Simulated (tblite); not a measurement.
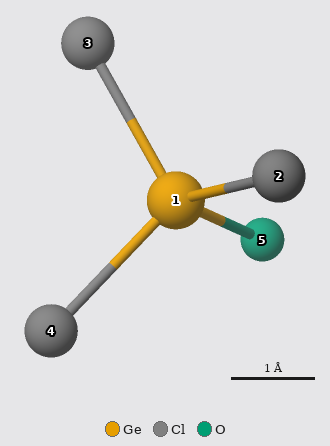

**Figure 1.** The input geometry (ball-and-stick view, seen at a tilt; atoms are numbered from 1 in the order of the input). Sticks mark near contacts.

# GeCl$_{3}$O: geometry relaxation

GeCl$_{3}$O, multiplicity 2, SMILES [O][Ge]([Cl])([Cl])[Cl], computed with GFN2-xTB geometry optimisation, gas phase (tblite 0.8.0).

## Input file
```
{"job": {"kind": "relax", "xc": "GFN2-xTB", "basis": "xTB"}, "charge": 0, "multiplicity": 2}
Ge     0.672608    -0.544344    -0.465795
Cl     0.128321    -0.795301     1.671964
Cl     1.658858     1.442477    -0.744698
Cl    -1.156363    -0.609275    -1.726604
O      1.841571    -1.875432    -1.001472
```

The first line tells a small driver script what to run in tblite; the rest is the geometry in Å.

Command:
```bash
OMP_NUM_THREADS=1 python <driver script> task.json out
```

## Output
```
step      E/eV     max force
  0    -535.74075    2.889
  1    -535.93473    2.480
  2    -536.02825    4.120
  3    -536.15810    1.237
  4    -536.20111    0.510
  5    -536.22032    0.611
  6    -536.22715    0.437
  7    -536.23463    0.031
  8    -536.23469    0.012
  9    -536.23470    0.012
 10    -536.23483    0.008
 11    -536.23484    0.005
```

## Trajectory as extended XYZ (Å, eV, eV/Å), 12 frames, from step=0 to step=11
```
5
Properties=species:S:1:pos:R:3:forces:R:3 step=0 energy=-535.74075
Ge    0.6726   -0.5443   -0.4658    1.3230  -1.4100  -0.6230
Cl    0.1283   -0.7953    1.6720    0.2050   0.0810  -0.7910
Cl    1.6589    1.4425   -0.7447   -0.3620  -0.7560   0.1090
Cl   -1.1564   -0.6093   -1.7266    0.6590   0.0110   0.4600
O     1.8416   -1.8754   -1.0015   -1.8250   2.0740   0.8450
5
Properties=species:S:1:pos:R:3:forces:R:3 step=1 energy=-535.93473
Ge    0.6915   -0.5645   -0.4747    1.1070  -1.1830  -0.5210
Cl    0.1312   -0.7941    1.6607    0.1870   0.0720  -0.7180
Cl    1.6537    1.4317   -0.7431   -0.3230  -0.6770   0.0970
Cl   -1.1469   -0.6091   -1.7200    0.5940   0.0080   0.4140
O     1.8155   -1.8458   -0.9894   -1.5660   1.7800   0.7270
5
Properties=species:S:1:pos:R:3:forces:R:3 step=2 energy=-536.02825
Ge    0.7585   -0.6360   -0.5062   -2.5830   2.9860   1.1760
Cl    0.1426   -0.7898    1.6173    0.0710   0.0700  -0.3680
Cl    1.6342    1.3907   -0.7373   -0.1870  -0.2950   0.0640
Cl   -1.1110   -0.6086   -1.6950    0.2670   0.0380   0.2250
O     1.7208   -1.7382   -0.9454    2.4330  -2.7990  -1.0960
5
Properties=species:S:1:pos:R:3:forces:R:3 step=3 energy=-536.15810
Ge    0.7153   -0.5885   -0.4861    0.4640  -0.4780  -0.2210
Cl    0.1382   -0.7912    1.6335    0.1310   0.0540  -0.5140
Cl    1.6414    1.4064   -0.7394   -0.2290  -0.4690   0.0710
Cl   -1.1247   -0.6086   -1.7043    0.4140   0.0090   0.2950
O     1.7749   -1.7998   -0.9703   -0.7820   0.8850   0.3680
5
Properties=species:S:1:pos:R:3:forces:R:3 step=4 energy=-536.20111
Ge    0.7228   -0.5959   -0.4898    0.0800  -0.0490  -0.0430
Cl    0.1412   -0.7899    1.6215    0.1020   0.0470  -0.4130
Cl    1.6359    1.3953   -0.7377   -0.1850  -0.3690   0.0590
Cl   -1.1149   -0.6084   -1.6973    0.3260   0.0100   0.2390
O     1.7599   -1.7830   -0.9633   -0.3230   0.3610   0.1590
5
Properties=species:S:1:pos:R:3:forces:R:3 step=5 energy=-536.22032
Ge    0.7278   -0.5996   -0.4924   -0.3730   0.4550   0.1640
Cl    0.1459   -0.7878    1.6027    0.0550   0.0320  -0.2450
Cl    1.6274    1.3783   -0.7350   -0.1110  -0.2050   0.0390
Cl   -1.0999   -0.6079   -1.6865    0.1820   0.0100   0.1440
O     1.7438   -1.7649   -0.9554    0.2470  -0.2930  -0.1020
5
Properties=species:S:1:pos:R:3:forces:R:3 step=6 energy=-536.22715
Ge    0.7245   -0.5951   -0.4910   -0.2650   0.3270   0.1150
Cl    0.1474   -0.7870    1.5964    0.0410   0.0230  -0.1840
Cl    1.6246    1.3728   -0.7341   -0.0810  -0.1490   0.0300
Cl   -1.0950   -0.6077   -1.6828    0.1320   0.0060   0.1080
O     1.7435   -1.7648   -0.9551    0.1730  -0.2080  -0.0690
5
Properties=species:S:1:pos:R:3:forces:R:3 step=7 energy=-536.23463
Ge    0.7160   -0.5833   -0.4876   -0.0040   0.0130  -0.0060
Cl    0.1517   -0.7849    1.5782   -0.0040  -0.0050   0.0060
Cl    1.6165    1.3573   -0.7313    0.0120   0.0240   0.0020
Cl   -1.0813   -0.6072   -1.6722   -0.0200  -0.0050  -0.0020
O     1.7420   -1.7638   -0.9537    0.0160  -0.0270   0.0000
5
Properties=species:S:1:pos:R:3:forces:R:3 step=8 energy=-536.23469
Ge    0.7162   -0.5835   -0.4878    0.0040   0.0050  -0.0100
Cl    0.1513   -0.7851    1.5797    0.0000  -0.0030  -0.0110
Cl    1.6173    1.3588   -0.7315    0.0040   0.0070   0.0050
Cl   -1.0826   -0.6073   -1.6730   -0.0050  -0.0040   0.0070
O     1.7428   -1.7647   -0.9540   -0.0020  -0.0050   0.0090
5
Properties=species:S:1:pos:R:3:forces:R:3 step=9 energy=-536.23470
Ge    0.7163   -0.5834   -0.4879    0.0050   0.0050  -0.0100
Cl    0.1513   -0.7852    1.5795    0.0000  -0.0020  -0.0100
Cl    1.6174    1.3589   -0.7314    0.0030   0.0060   0.0050
Cl   -1.0827   -0.6074   -1.6729   -0.0050  -0.0040   0.0070
O     1.7428   -1.7648   -0.9538   -0.0030  -0.0040   0.0090
5
Properties=species:S:1:pos:R:3:forces:R:3 step=10 energy=-536.23483
Ge    0.7181   -0.5806   -0.4925    0.0070   0.0000  -0.0050
Cl    0.1512   -0.7864    1.5747   -0.0010  -0.0010   0.0030
Cl    1.6191    1.3622   -0.7292   -0.0010  -0.0030   0.0000
Cl   -1.0854   -0.6094   -1.6697   -0.0010   0.0000   0.0000
O     1.7420   -1.7677   -0.9499   -0.0030   0.0040   0.0030
5
Properties=species:S:1:pos:R:3:forces:R:3 step=11 energy=-536.23484
Ge    0.7183   -0.5805   -0.4928    0.0030   0.0020  -0.0030
Cl    0.1512   -0.7865    1.5744   -0.0010  -0.0010   0.0030
Cl    1.6192    1.3624   -0.7291   -0.0020  -0.0030   0.0000
Cl   -1.0856   -0.6095   -1.6695   -0.0010   0.0010   0.0000
O     1.7419   -1.7678   -0.9496    0.0000   0.0010   0.0010
```

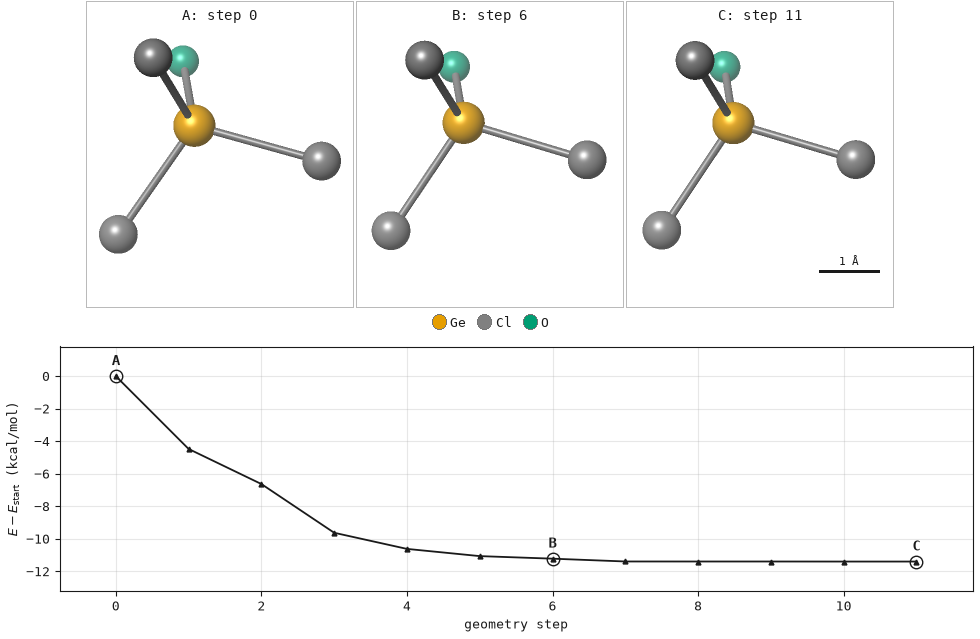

**Figure 2.** Frames of the relaxation (ball-and-stick view, seen at a tilt) above the curves, on which the letters mark them (steps are counted from 0).

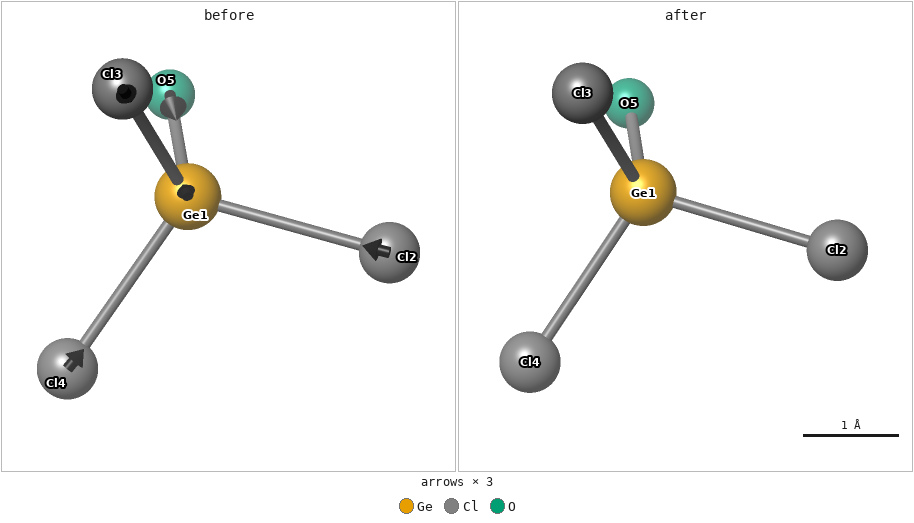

**Figure 3.** Before (left) and after (right) the relaxation, at one scale (ball-and-stick view, seen at a tilt). The black arrows give the displacements, magnified 3 times. After 11 geometry steps the energy has fallen by 11.4 kcal/mol. The largest force component goes from 2.1 to 0.003 eV/Å. O5 moves most after the best rigid fit: 0.16 Å. Largest moves by element: O 0.16 Å, Cl 0.10 Å, Ge 0.06 Å. Among the contacts that change: Ge1–O5 1.851 → 1.633 Å, Ge1–Cl3 2.236 → 2.155 Å, Ge1–Cl2 2.220 → 2.153 Å. Among the angles that change: Cl3–Ge1–O5 108.9° → 111.3°, Cl2–Ge1–Cl4 109.9° → 107.6°. (Atoms are counted from 1 in the order of the input.)

## Key numbers

- outcome: converged
- total energy: −536.2348 eV
- hardware: 1 CPU thread, shared host
- peak memory: 0.18 GiB

Run time: the GFN2-xTB geometry optimisation behind this (5 atoms in its input) took 0.24 s of wall time on one thread of Arm Neoverse V2. The machine was shared with other jobs, which can slow a run.
